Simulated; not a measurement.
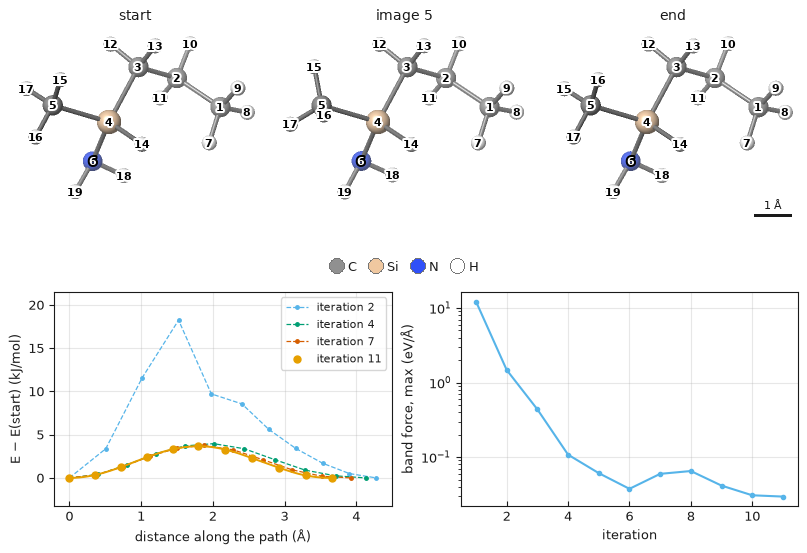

A nudged-elastic-band calculation for C$_{4}$H$_{13}$NSi. Images are numbered from 0 (start) to 10 (end). The plot follows the band through its iterations. A ball-and-stick model, seen at a tilt.

The calculation used RKS PBE0-D4/STO-3G. Settings: 9 movable images; climbing image; force threshold 0.03 eV/Å; iteration limit 28; starting path through a guess of the saddle point.

> Did the band converge, and can the barrier be trusted?

The result is final at these settings. The band converged in 11 iterations. The largest component of the band force went from 12 to 0.029 eV/Å. The climbing image converged on the top of the path. Its vibrational analysis gives one imaginary mode (123i cm⁻¹), as a transition state must have. The first iteration put the highest image at 360.34 kJ/mol. The two ends have the same energy, and the highest point, image 5, lies 3.67 kJ/mol above the start.

Limits of the set-up: STO-3G is a minimal basis, so the numbers are rough.

Wall time of the runs: PBE0-D4/STO-3G vibrational analysis, 6.4 min; PBE0-D4/STO-3G path search (19 atoms), 8.2 min. They ran on one thread of Arm Neoverse V1. The times give a sense of scale, and aren't a controlled comparison. The hosts were shared with other jobs. The program was a development build.
